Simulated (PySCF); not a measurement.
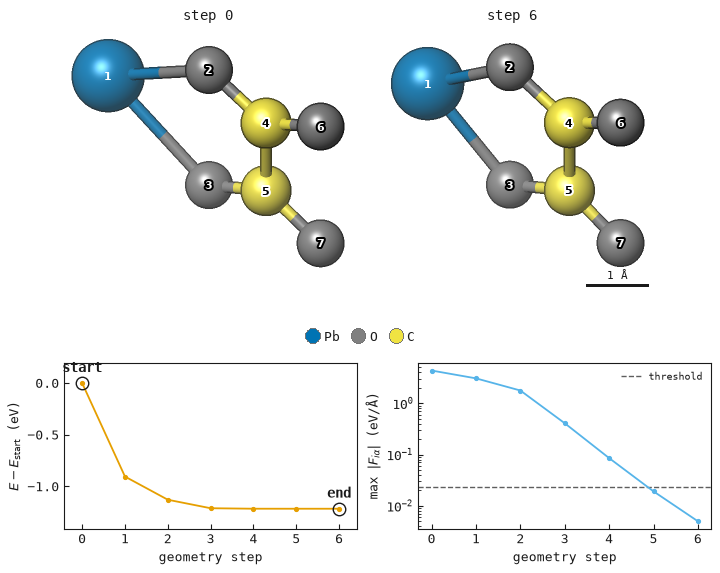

First and last geometry of a relaxation of PbC₂O₄, with the history of the run. A ball-and-stick model, seen from a free direction.

The calculation used PySCF, RKS PBE0, Pb def2-SVP with ECP60, O def2-SVP, C def2-SVP; non-relativistic Hamiltonian with scalar-relativistic core potentials; density fitting.

Input
```
mol = gto.M(atom='''
Pb     0.00000     0.00000    -0.94102
O      1.33000    -0.00000     1.09268
O     -1.33000     0.00000     1.09268
C      0.78000    -0.00000     2.24268
C     -0.78000     0.00000     2.24268
O      1.35000    -0.00000     3.34268
O     -1.35000     0.00000     3.34268''',
    basis={'Pb': 'def2-SVP', 'O': 'def2-SVP', 'C': 'def2-SVP'},
    ecp={'Pb': 'def2-SVP'},
    charge=0, spin=0)
mf = dft.RKS(mol, xc='PBE0')
mf.grids.atom_grid = (50, 194)  # f atoms: at least (60, 302), unpruned
mf = mf.density_fit()  # Pb def2-universal-JKFIT, O def2-universal-JKFIT, C def2-universal-JKFIT
mf.conv_tol = 1e-08; mf.max_cycle = 55
mf.kernel(dm0)
# quasi-Newton relaxation in Cartesian coordinates to a largest gradient under 0.00045 Eh/bohr, steps kept in the point group
```

Run as
```bash
OMP_NUM_THREADS=2 python run.py
```

Read the history and describe the run.

It converged. Pb1 moves most after the best rigid fit: 0.31 Å. By element the largest moves are Pb 0.31 Å, O 0.09 Å, C 0.01 Å. Among the contacts that change: Pb1–O2 2.430 → 2.145 Å, O2–C4 1.275 → 1.331 Å, C4–O6 1.239 → 1.197 Å, C4–C5 1.560 → 1.566 Å. Bond angles that change, for instance: O2–Pb1–O3 66.4° → 78.5°, Pb1–O3–C5 121.3° → 115.1°, O3–C5–O7 127.0° → 123.8°. Over 6 geometry steps the energy falls by 1.215 eV. Largest force component: 4.4 eV/Å at the start, 0.005 eV/Å at the end. The run took 26 s on 2 threads of Arm Neoverse V1, on a shared host, peak memory 0.74 GiB.
